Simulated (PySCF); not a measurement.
# NMR shielding calculation of C7H6

C7H6, computed with GIAO PBE0/pcSseg-1 NMR shielding, non-relativistic, gas phase (PySCF 2.14.0).

The geometry comes from this level: GFN2-xTB. Figures and captions count atoms from 1; the log counts them from 0 in places.

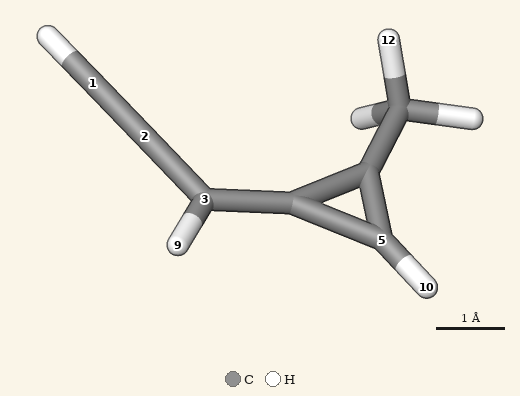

The structure (stick view, seen at a tilt; atoms are numbered from 1 in the order of the input).

**The input**
```
{"job": {"kind": "nmr", "xc": "PBE0", "basis": "pcSseg-1"}, "charge": 0, "multiplicity": 1}
C      2.953449    -0.731769     0.454716
C      2.170808     0.164080     0.287792
C      1.254679     1.219567     0.092524
C     -0.039196     0.998320    -0.071246
C     -1.405551     1.422857    -0.286371
C     -1.183234     0.117211    -0.172184
C     -1.663137    -1.263261    -0.150111
H      3.640063    -1.510833     0.600029
H      1.658263     2.223668     0.082910
H     -2.083596     2.228947    -0.430338
H     -1.164980    -1.833830    -0.934736
H     -1.400455    -1.723792     0.802891
H     -2.741501    -1.310677    -0.293604
```

The first line tells a small driver script what to run in PySCF; the rest is the geometry in Å.

Machine: 1 CPU thread, shared host.

Launched with:
```bash
OMP_NUM_THREADS=1 python <driver script> task.json out
```

**Output**
```
coarse grid: 11328 points
cycle   1  E = -269.7171328437  dE =  1.258e+00  |g| = 4.230e-01  |ddm| = 3.618e+00
cycle   2  E = -269.7161343183  dE =  9.985e-04  |g| = 4.366e-01  |ddm| = 1.166e+00
cycle   3  E = -269.7678014113  dE = -5.167e-02  |g| = 1.094e-01  |ddm| = 6.336e-01
cycle   4  E = -269.7706402210  dE = -2.839e-03  |g| = 3.535e-02  |ddm| = 1.456e-01
cycle   5  E = -269.7708544507  dE = -2.142e-04  |g| = 1.938e-02  |ddm| = 3.992e-02
cycle   6  E = -269.7709508050  dE = -9.635e-05  |g| = 3.621e-03  |ddm| = 1.686e-02
cycle   7  E = -269.7709536417  dE = -2.837e-06  |g| = 1.158e-03  |ddm| = 3.999e-03
final grid: 110688 points
cycle   8  E = -269.8146214222  dE = -2.659e-05  |g| = 5.942e-03  |ddm| = 4.518e-02
cycle   9  E = -269.8146198270  dE =  1.595e-06  |g| = 6.460e-03  |ddm| = 1.299e-02
cycle  10  E = -269.8146298950  dE = -1.007e-05  |g| = 2.244e-03  |ddm| = 7.159e-03
cycle  11  E = -269.8146311566  dE = -1.262e-06  |g| = 2.288e-04  |ddm| = 1.680e-03
cycle  12  E = -269.8146311657  dE = -9.113e-09  |g| = 1.250e-04  |ddm| = 2.992e-04
cycle  13  E = -269.8146311695  dE = -3.813e-09  |g| = 2.643e-05  |ddm| = 1.290e-04
cycle  14  E = -269.8146311697  dE = -1.624e-10  |g| = 5.340e-06  |ddm| = 2.966e-05
```

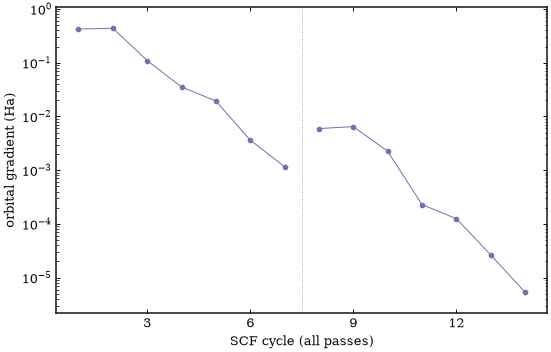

Convergence of the self-consistent field: orbital gradient against the SCF cycle. The dotted line marks the change from a coarse to the final integration grid. The first 7 cycles use a coarse grid, the final grid takes over at cycle 8, and the field converges after 14 cycles in all.

```
converged SCF energy = -269.8146311697

GIAO shielding tensors (ppm)
atom      isotropic    diamagn.    paramagn.     s11        s22        s33       span
  0 C      108.200     259.886    -151.687     38.695     66.189    219.714    181.019
  1 C       98.541     257.077    -158.535     -2.865      3.608    294.881    297.746
  2 C      123.273     256.364    -133.091     67.313    133.700    168.807    101.494
  3 C       50.380     250.825    -200.445    -74.048     18.668    206.518    280.566
  4 C       51.757     258.315    -206.558    -55.084     23.954    186.402    241.486
  5 C       32.081     256.932    -224.851    -91.275      2.638    184.880    276.156
  6 C      173.166     248.791     -75.625    155.911    177.657    185.931     30.020
  7 H       29.526      34.922      -5.397     25.226     25.659     37.692     12.466
  8 H       27.139      27.719      -0.580     22.108     28.679     30.629      8.521
  9 H       23.907      34.517     -10.610     22.108     24.792     24.821      2.713
 10 H       29.062      29.321      -0.258     24.914     27.429     34.844      9.931
 11 H       29.059      29.336      -0.277     24.904     27.438     34.836      9.932
 12 H       29.138      26.217       2.921     24.639     27.600     35.174     10.535
```

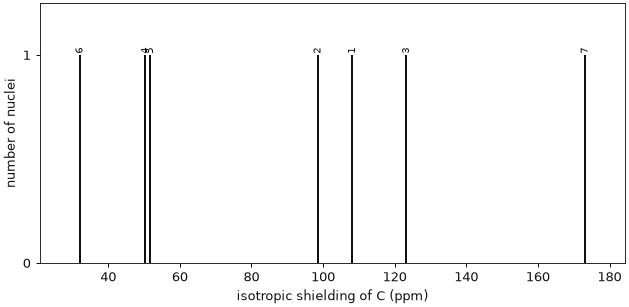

Isotropic shieldings of the carbon nuclei in this fixed geometry, labelled by atom number; shielding grows to the right, so chemical shift grows to the left. The least shielded is C6 (32.1 ppm), the most shielded C7 (173.2 ppm).

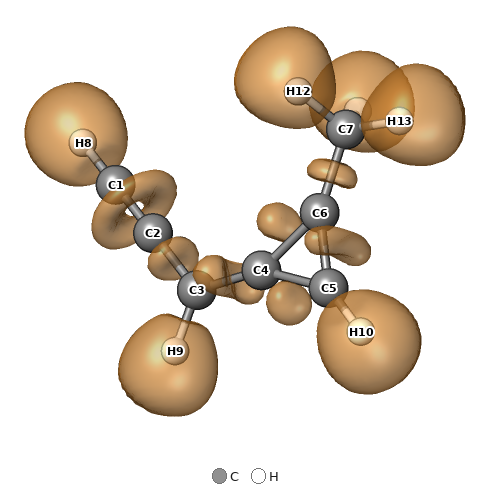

Isosurface of the ELF at 0.85 (orange), seen at a tilt. Only the valence region is drawn (cores and ρ < 0.01 e/Å³ removed). Along the contacts the grid gives the following. C–C (1.20 Å): the ELF peaks at about 0.85 between the atoms; a double or triple bond. C–H (1.05 Å): the ELF climbs to about 1 towards the hydrogen, as it does in any bond to H (a covalent bond by its length).

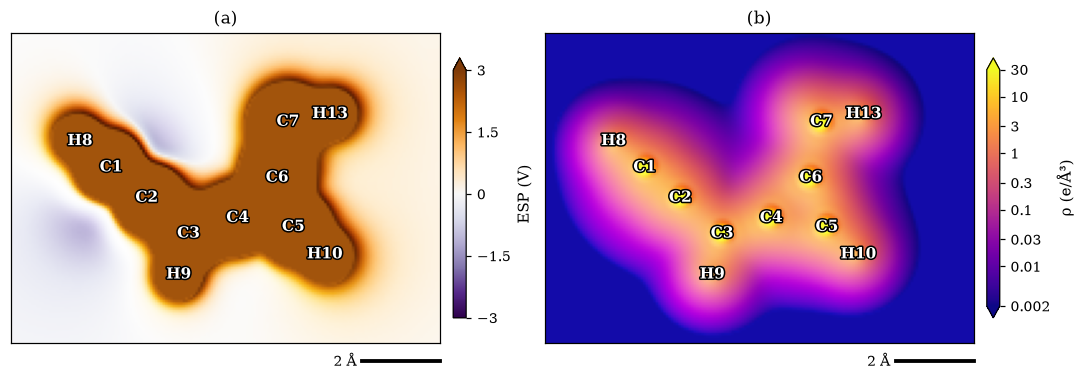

(a) electrostatic potential; (b) total electron density on the plane of atoms C6, C7 and H13. C–C (1.32 Å): ρ is about 2.2 e/Å³ halfway.

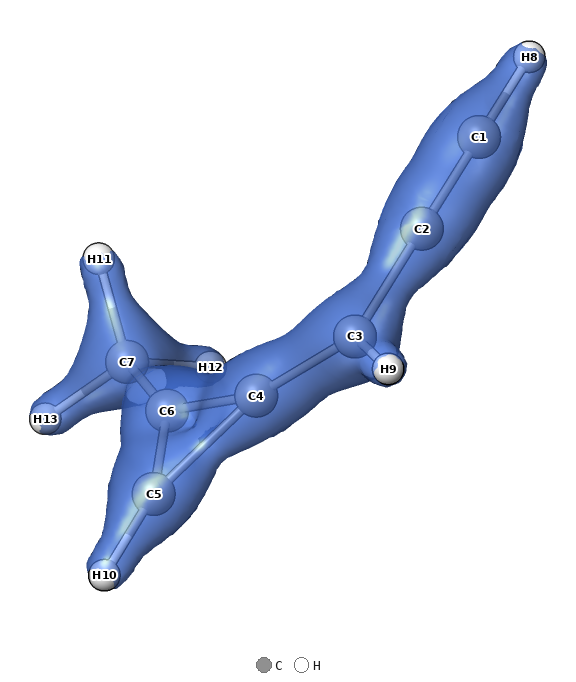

Isosurface of the total electron density at 1.5 e/Å³ (blue), seen at an oblique angle. At this value the surface is in one piece. On the grid the lowest density along these lines, outside the cores, is 2.7 e/Å³ (C–C, 1.20 Å), 2 e/Å³ (C–H, 1.05 Å) and 2.2 e/Å³ (C–C, 1.32 Å).

**Summary**

```csv
quantity,value
outcome,converged
total energy,−269.814631 hartree
HOMO,−5.68 eV
LUMO,−0.49 eV
dipole moment,3.65 D
"isotropic shielding, C",32.1 to 173.2 ppm
"isotropic shielding, H",23.9 to 29.5 ppm
wall time,15 s
peak memory,0.7 GiB
```

Hardware: one thread of Arm Neoverse V2. The machine was shared with other jobs.
